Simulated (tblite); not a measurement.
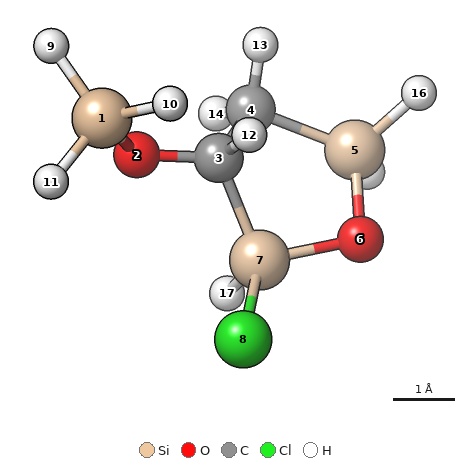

*The input geometry (ball-and-stick view, seen at a tilt; atoms are numbered from 1 in the order of the input).*

Bond lengths as drawn: Cl–Si 2.11 Å, C–C 1.50 Å, C–H 1.10 to 1.12 Å, C–O 1.37 Å, C–Si 1.86 to 1.87 Å, H–Si 1.47 to 1.49 Å and O–Si 1.70 to 1.72 Å.

# C2H9ClO2Si3: geometry relaxation (part 1 of 4)

The run: geometry relaxation of C2H9ClO2Si3. Method and program: GFN2-xTB geometry optimisation, gas phase (tblite 0.8.0).

It belongs to a series of runs on one base structure; here: H on C replaced by OSiH3.

### The input
```
{"job": {"kind": "relax", "xc": "GFN2-xTB", "basis": "xTB"}, "charge": 0, "multiplicity": 1}
Si     2.829500    -0.222000     0.169700
O      1.429000     0.276500    -0.651800
C      0.236800     0.020800    -0.033400
C     -0.699600    -0.849200    -0.823600
Si    -2.379100    -0.583800    -0.035700
O     -2.232500     0.812600     0.947800
Si    -0.800700     1.522500     0.302300
Cl     0.097400     2.819900     1.696600
H      3.660300    -1.192200    -0.550000
H      2.468700    -0.738600     1.500000
H      3.673600     0.978800     0.382000
H      0.404400    -0.490500     0.941600
H     -0.492300    -1.936300    -0.673400
H     -0.766700    -0.627400    -1.895600
H     -3.408300    -0.240100    -1.051300
H     -2.858100    -1.756500     0.718800
H     -1.169300     2.217500    -0.953800
```

The first line tells a small driver script what to run in tblite; the rest is the geometry in Å.

Run on 1 CPU thread, shared host.

Launch command:
```bash
OMP_NUM_THREADS=1 python <driver script> task.json out
```

### Output
```
step      E/eV     max force
  0    -731.99105    2.904
  1    -732.39151    1.716
  2    -732.58313    0.755
  3    -732.62747    0.667
  4    -732.68500    0.597
  5    -732.71999    0.500
  6    -732.76055    0.503
  7    -732.79108    0.411
  8    -732.81576    0.363
  9    -732.83427    0.285
 10    -732.85034    0.288
 11    -732.86466    0.317
 12    -732.87981    0.307
 13    -732.89380    0.277
 14    -732.90441    0.247
 15    -732.91268    0.245
 16    -732.92239    0.276
 17    -732.93555    0.297
 18    -732.94958    0.327
 19    -732.96110    0.247
 20    -732.97033    0.256
 21    -732.98009    0.287
 22    -732.99220    0.346
 23    -733.00410    0.273
 24    -733.01262    0.190
 25    -733.01774    0.184
 26    -733.02194    0.182
 27    -733.02664    0.176
 28    -733.03111    0.158
 29    -733.03461    0.124
 30    -733.03700    0.127
 31    -733.03929    0.108
 32    -733.04226    0.114
 33    -733.04631    0.146
 34    -733.04953    0.159
 35    -733.05205    0.123
 36    -733.05333    0.085
 37    -733.05427    0.073
 38    -733.05521    0.073
 39    -733.05628    0.074
 40    -733.05754    0.083
 41    -733.05913    0.105
 42    -733.06114    0.150
 43    -733.06325    0.144
 44    -733.06488    0.107
 45    -733.06601    0.086
 46    -733.06707    0.076
 47    -733.06844    0.125
 48    -733.07042    0.150
 49    -733.07291    0.123
 50    -733.07563    0.121
 51    -733.07806    0.134
 52    -733.08022    0.163
 53    -733.08223    0.134
 54    -733.08482    0.131
 55    -733.08723    0.130
 56    -733.08965    0.133
 57    -733.09188    0.116
 58    -733.09419    0.120
 59    -733.09621    0.126
 60    -733.09812    0.133
 61    -733.10000    0.139
 62    -733.10282    0.132
 63    -733.10586    0.146
 64    -733.10882    0.106
 65    -733.11097    0.081
 66    -733.11241    0.121
 67    -733.11373    0.099
 68    -733.11529    0.083
 69    -733.11759    0.081
 70    -733.11871    0.084
 71    -733.12133    0.120
 72    -733.12323    0.108
 73    -733.12465    0.060
 74    -733.12538    0.060
 75    -733.12602    0.061
 76    -733.12686    0.078
 77    -733.12792    0.082
 78    -733.12896    0.075
 79    -733.12971    0.064
 80    -733.13023    0.060
 81    -733.13073    0.064
 82    -733.13139    0.063
 83    -733.13215    0.070
 84    -733.13287    0.065
 85    -733.13343    0.047
 86    -733.13383    0.045
 87    -733.13413    0.036
 88    -733.13438    0.044
 89    -733.13463    0.045
 90    -733.13486    0.033
 91    -733.13503    0.027
 92    -733.13513    0.021
 93    -733.13522    0.021
 94    -733.13531    0.024
 95    -733.13541    0.025
 96    -733.13548    0.015
 97    -733.13552    0.013
 98    -733.13555    0.012
 99    -733.13557    0.011
100    -733.13560    0.012
101    -733.13563    0.013
102    -733.13567    0.016
103    -733.13571    0.014
104    -733.13575    0.015
105    -733.13578    0.018
106    -733.13582    0.020
107    -733.13591    0.034
108    -733.13608    0.051
109    -733.13631    0.055
110    -733.13650    0.032
111    -733.13660    0.020
112    -733.13666    0.021
113    -733.13674    0.034
114    -733.13688    0.045
115    -733.13705    0.039
116    -733.13717    0.026
117    -733.13723    0.013
118    -733.13725    0.015
119    -733.13728    0.018
120    -733.13733    0.019
121    -733.13738    0.017
122    -733.13742    0.014
123    -733.13743    0.011
124    -733.13744    0.008
```

### Trajectory as extended XYZ (Å, eV, eV/Å), 47 of the 125 frames kept, from step=0 to step=124
```
17
Properties=species:S:1:pos:R:3:forces:R:3 step=0 energy=-731.99105
Si    2.8295   -0.2220    0.1697   -0.0610   1.0040  -0.5570
O     1.4290    0.2765   -0.6518    2.7540  -0.7040   0.5960
C     0.2368    0.0208   -0.0334   -0.5850  -0.4570   0.6720
C    -0.6996   -0.8492   -0.8236   -0.6750  -1.6240  -0.0460
Si   -2.3791   -0.5838   -0.0357   -1.9170   0.4950   0.5950
O    -2.2325    0.8126    0.9478    1.8540  -0.6860  -1.8460
Si   -0.8007    1.5225    0.3023   -1.1890   2.0900   1.5830
Cl    0.0974    2.8199    1.6966   -0.7350  -0.8980  -0.8960
H     3.6603   -1.1922   -0.5500   -0.3900  -0.0310  -0.1160
H     2.4687   -0.7386    1.5000   -0.0440  -0.0520  -0.2070
H     3.6736    0.9788    0.3820   -0.3720  -0.1960  -0.1400
H     0.4044   -0.4905    0.9416   -0.1690   0.1000  -0.2820
H    -0.4923   -1.9363   -0.6734    0.3770   0.6470  -0.5960
H    -0.7667   -0.6274   -1.8956    0.4930  -0.0420   0.3170
H    -3.4083   -0.2401   -1.0513    0.3070  -0.0050   0.2900
H    -2.8581   -1.7565    0.7188    0.2180   0.4450   0.1330
H    -1.1693    2.2175   -0.9538    0.1340  -0.0850   0.5000
17
Properties=species:S:1:pos:R:3:forces:R:3 step=3 energy=-732.62747
Si    2.8500   -0.1943    0.1619    0.2510  -0.1480   0.2110
O     1.4948    0.2391   -0.6166   -0.3670  -0.3200   0.1930
C     0.2182    0.0193   -0.0260   -0.0660   0.1400  -0.0020
C    -0.7363   -0.8846   -0.8144   -0.0550   0.1170   0.1540
Si   -2.4454   -0.5744   -0.0224    0.0680  -0.2490  -0.2470
O    -2.1576    0.7849    0.8710    0.0610  -0.0470  -0.1520
Si   -0.8246    1.5946    0.3525    0.4110  -0.2780  -0.4460
Cl    0.0593    2.7811    1.6609   -0.1760   0.0590   0.1950
H     3.6369   -1.1922   -0.5564   -0.1830  -0.0670  -0.1530
H     2.4701   -0.7391    1.4830    0.0940  -0.0080  -0.1520
H     3.6610    0.9806    0.3757    0.0910   0.3660  -0.0300
H     0.3950   -0.4880    0.9352   -0.1960   0.0740   0.0170
H    -0.4665   -1.9305   -0.7031    0.2540  -0.0920  -0.2380
H    -0.7413   -0.6318   -1.8774    0.1680  -0.0330   0.1530
H    -3.4053   -0.2344   -1.0449   -0.2960   0.1860  -0.1570
H    -2.8516   -1.7364    0.7364   -0.0630   0.0960   0.4420
H    -1.1637    2.2182   -0.9253    0.0060   0.2050   0.2130
17
Properties=species:S:1:pos:R:3:forces:R:3 step=5 energy=-732.71999
Si    2.8766   -0.1955    0.1756   -0.2750   0.2060  -0.1720
O     1.4870    0.2011   -0.5917    0.2690  -0.2010  -0.0530
C     0.2086    0.0260   -0.0230    0.1400  -0.3850   0.1030
C    -0.7491   -0.8874   -0.8014    0.3930  -0.2670  -0.1560
Si   -2.4612   -0.5913   -0.0386    0.0500  -0.0570  -0.1480
O    -2.1303    0.7724    0.8342   -0.1930   0.0220  -0.0140
Si   -0.7995    1.5938    0.3338    0.0240  -0.2930  -0.0990
Cl    0.0327    2.7743    1.6669   -0.0550   0.1650   0.3260
H     3.6146   -1.1982   -0.5719   -0.0270  -0.1020  -0.1950
H     2.4784   -0.7408    1.4675    0.0780  -0.1210   0.2180
H     3.6636    1.0106    0.3708   -0.0030   0.1540  -0.0570
H     0.3748   -0.4808    0.9363   -0.2210   0.0480   0.2460
H    -0.4375   -1.9356   -0.7313    0.0730   0.1520  -0.0280
H    -0.7199   -0.6352   -1.8596    0.0120   0.0950  -0.0640
H    -3.4288   -0.2175   -1.0552   -0.1570   0.0650  -0.0230
H    -2.8549   -1.7213    0.7793   -0.0690   0.1390   0.3220
H    -1.1620    2.2377   -0.9017   -0.0400   0.3810  -0.2060
17
Properties=species:S:1:pos:R:3:forces:R:3 step=8 energy=-732.81576
Si    2.8939   -0.1817    0.1793    0.0940  -0.1190   0.0550
O     1.4953    0.1319   -0.5758   -0.0400  -0.0550  -0.2030
C     0.2172   -0.0090   -0.0125    0.0080   0.0070   0.0650
C    -0.7281   -0.9123   -0.8052   -0.0420  -0.0220  -0.1330
Si   -2.4718   -0.6185   -0.0723    0.0990   0.0410   0.0660
O    -2.1197    0.7594    0.7821   -0.1110   0.0650  -0.1100
Si   -0.7735    1.5755    0.3058   -0.2670   0.2220   0.1060
Cl   -0.0143    2.7755    1.7052   -0.1760  -0.1610  -0.0260
H     3.5806   -1.2097   -0.6109   -0.0120   0.1590  -0.0010
H     2.5029   -0.7559    1.4737    0.2020   0.0100   0.0880
H     3.6613    1.0593    0.3559   -0.1530  -0.1520  -0.0840
H     0.3267   -0.4721    0.9754    0.0440  -0.1120   0.1860
H    -0.3891   -1.9407   -0.7668    0.0540  -0.2420   0.0510
H    -0.6915   -0.6257   -1.8518    0.0030   0.1020  -0.1980
H    -3.4710   -0.1936   -1.0655    0.1480  -0.1680   0.1720
H    -2.8657   -1.6769    0.8657    0.0180   0.3100  -0.0600
H    -1.1602    2.3064   -0.8921    0.1300   0.1130   0.0260
17
Properties=species:S:1:pos:R:3:forces:R:3 step=11 energy=-732.86466
Si    2.8994   -0.1884    0.1830   -0.1200  -0.1080   0.0190
O     1.4963    0.0906   -0.5871   -0.1810  -0.0590   0.2530
C     0.2200   -0.0263    0.0003   -0.1580   0.1580  -0.0590
C    -0.7151   -0.9303   -0.8231   -0.0400   0.0740   0.0990
Si   -2.4588   -0.6261   -0.0834    0.1160   0.0100  -0.0240
O    -2.1361    0.7666    0.7484   -0.0660   0.1390  -0.0350
Si   -0.7910    1.5836    0.3006    0.1060  -0.0950  -0.1110
Cl   -0.0580    2.7590    1.7271   -0.1250  -0.0970   0.0560
H     3.5680   -1.1967   -0.6323    0.1040   0.0490  -0.0380
H     2.5433   -0.7622    1.4914    0.1820   0.0470  -0.0060
H     3.6408    1.0635    0.3377   -0.0710  -0.0550  -0.0400
H     0.3104   -0.4801    1.0110    0.0940   0.0280  -0.2920
H    -0.3642   -1.9645   -0.7778   -0.0800   0.0930  -0.0800
H    -0.6781   -0.6099   -1.8703    0.0570  -0.1020   0.1400
H    -3.4724   -0.2063   -1.0491    0.0500  -0.1550  -0.0050
H    -2.8697   -1.6168    0.9015    0.0000   0.0830   0.0340
H    -1.1418    2.3561   -0.8877    0.1320  -0.0080   0.0890
17
Properties=species:S:1:pos:R:3:forces:R:3 step=13 energy=-732.89380
Si    2.8958   -0.2025    0.1873   -0.1400   0.0530  -0.1080
O     1.4839    0.0555   -0.5744    0.0570   0.0620   0.1550
C     0.2080   -0.0258    0.0054    0.0030  -0.1100  -0.0760
C    -0.7118   -0.9378   -0.8278    0.0320   0.0260   0.0750
Si   -2.4426   -0.6297   -0.0912   -0.0850   0.0400   0.0680
O    -2.1511    0.7830    0.7174   -0.0390   0.1000  -0.0420
Si   -0.7971    1.5865    0.2904    0.1370  -0.1240  -0.0420
Cl   -0.1026    2.7360    1.7461   -0.0380  -0.0040   0.1760
H     3.5672   -1.1820   -0.6509    0.1260  -0.0390  -0.0740
H     2.5893   -0.7627    1.5038    0.1010  -0.0320   0.0970
H     3.6183    1.0605    0.3206   -0.0380  -0.0020  -0.0170
H     0.3066   -0.4840    1.0120   -0.0390   0.0670  -0.1950
H    -0.3523   -1.9746   -0.7931   -0.1220   0.2470  -0.0300
H    -0.6627   -0.6072   -1.8722    0.0170  -0.1140   0.1480
H    -3.4682   -0.2302   -1.0375   -0.0700  -0.1150  -0.1800
H    -2.8719   -1.5642    0.9299    0.0050  -0.0690   0.1090
H    -1.1158    2.3912   -0.8758    0.0920   0.0160  -0.0630
17
Properties=species:S:1:pos:R:3:forces:R:3 step=16 energy=-732.92239
Si    2.8904   -0.2148    0.1851    0.2090  -0.0480   0.0550
O     1.4765    0.0265   -0.5515    0.0830   0.1250  -0.2320
C     0.1980   -0.0350    0.0028    0.0870   0.0330   0.0370
C    -0.7133   -0.9398   -0.8235   -0.1570   0.0430  -0.0240
Si   -2.4442   -0.6296   -0.0903   -0.1900   0.0530   0.0520
O    -2.1670    0.8103    0.6731    0.0150   0.0390  -0.0890
Si   -0.7862    1.5830    0.2767   -0.0020   0.1570   0.0790
Cl   -0.1574    2.7079    1.7875   -0.0120  -0.0510   0.1080
H     3.5776   -1.1698   -0.6790    0.0290   0.0130   0.0110
H     2.6514   -0.7673    1.5248    0.0590  -0.0250  -0.0310
H     3.5900    1.0608    0.2998   -0.0030   0.0480  -0.0060
H     0.2935   -0.4832    0.9999   -0.0830  -0.0770   0.2110
H    -0.3501   -1.9648   -0.8116   -0.0480  -0.1090   0.1260
H    -0.6448   -0.6155   -1.8609   -0.1040   0.0500  -0.1220
H    -3.4744   -0.2699   -1.0502   -0.0380  -0.1300  -0.1520
H    -2.8723   -1.5166    0.9764    0.0400  -0.0750   0.0460
H    -1.0748    2.4300   -0.8691    0.1160  -0.0450  -0.0680
17
Properties=species:S:1:pos:R:3:forces:R:3 step=19 energy=-732.96110
Si    2.9028   -0.2354    0.1824    0.0840   0.0310   0.0190
O     1.4841    0.0235   -0.5527   -0.0900  -0.1090   0.0760
C     0.1980   -0.0401    0.0028   -0.0540   0.1530   0.1090
C    -0.7376   -0.9315   -0.8191    0.0320   0.0290  -0.0110
Si   -2.4768   -0.6136   -0.0756    0.0990  -0.0230  -0.1740
O    -2.1907    0.8599    0.6096    0.0060   0.0030  -0.1050
Si   -0.7707    1.5988    0.2751   -0.0210   0.0690   0.0270
Cl   -0.2207    2.6644    1.8625   -0.0010  -0.0650   0.0120
H     3.6089   -1.1536   -0.7092   -0.0370  -0.0040   0.0640
H     2.7399   -0.7771    1.5474   -0.0230  -0.0050  -0.2400
H     3.5546    1.0630    0.2749    0.0980   0.1160   0.0240
H     0.2705   -0.4928    1.0037    0.0520  -0.0240   0.0820
H    -0.3740   -1.9566   -0.8053   -0.1000  -0.1550   0.1630
H    -0.6490   -0.6229   -1.8618   -0.2170   0.1040  -0.0550
H    -3.4849   -0.3537   -1.0982    0.0010  -0.0870   0.0350
H    -2.8638   -1.4804    1.0325    0.0430   0.0410  -0.0640
H    -0.9977    2.4602   -0.8788    0.1270  -0.0730   0.0360
17
Properties=species:S:1:pos:R:3:forces:R:3 step=22 energy=-732.99220
Si    2.9200   -0.2388    0.1769   -0.1350   0.2610  -0.1820
O     1.4809    0.0011   -0.5391    0.0160  -0.0670   0.2030
C     0.1909   -0.0313    0.0194    0.0120  -0.2500  -0.0360
C    -0.7480   -0.9253   -0.8175    0.0890  -0.0400   0.0980
Si   -2.4846   -0.6053   -0.0879    0.0530  -0.0230   0.0160
O    -2.2109    0.8981    0.5399   -0.0520  -0.0210  -0.1160
Si   -0.7666    1.6199    0.2804    0.0210  -0.1960   0.0050
Cl   -0.2720    2.6195    1.9235    0.0150  -0.0070   0.0270
H     3.6268   -1.1409   -0.7239   -0.0190  -0.0310  -0.0020
H     2.8058   -0.7876    1.5309   -0.0690  -0.0640  -0.0470
H     3.5413    1.0806    0.2584    0.0850   0.0400   0.0260
H     0.2603   -0.5020    1.0198   -0.0030   0.1090  -0.0820
H    -0.4084   -1.9684   -0.7763   -0.0810   0.2330  -0.0130
H    -0.6850   -0.6128   -1.8683   -0.0310  -0.0580   0.2160
H    -3.4923   -0.4334   -1.1264   -0.0380  -0.0190   0.0500
H    -2.8493   -1.4381    1.0623    0.0480   0.1040  -0.1570
H    -0.9159    2.4768   -0.8819    0.0910   0.0280  -0.0050
17
Properties=species:S:1:pos:R:3:forces:R:3 step=24 energy=-733.01262
Si    2.9317   -0.2231    0.1645   -0.0230   0.0970  -0.0490
O     1.4757   -0.0314   -0.5107    0.0290   0.0620  -0.0980
C     0.1841   -0.0389    0.0316    0.0450  -0.1640  -0.0140
C    -0.7522   -0.9244   -0.8076   -0.0630  -0.0290   0.0810
Si   -2.4882   -0.6048   -0.1024   -0.0840   0.0590   0.0870
O    -2.2235    0.9214    0.4702   -0.0650   0.0390  -0.0800
Si   -0.7586    1.6232    0.2817    0.0030  -0.1480  -0.0060
Cl   -0.3157    2.5827    1.9693    0.0000  -0.0420  -0.0600
H     3.6312   -1.1341   -0.7375   -0.0320   0.0480  -0.0180
H     2.8506   -0.8001    1.5087   -0.0480  -0.0230   0.0130
H     3.5391    1.1042    0.2471    0.0510   0.0100   0.0090
H     0.2485   -0.5008    1.0304   -0.0480   0.0130   0.0760
H    -0.4316   -1.9669   -0.7610    0.0400   0.0890  -0.0730
H    -0.7103   -0.6079   -1.8556    0.1070  -0.0720   0.1390
H    -3.5045   -0.4895   -1.1420   -0.0080   0.0000   0.0760
H    -2.8357   -1.3932    1.0810    0.0130   0.0490  -0.1290
H    -0.8477    2.4956   -0.8776    0.0840   0.0120   0.0450
```

Time and hardware: the GFN2-xTB geometry optimisation behind this (17 atoms in its input) took 1.4 s (wall time) on one thread of Arm Neoverse V1, with a peak memory of 0.17 GiB. The machine was shared with other jobs, which can slow a run.
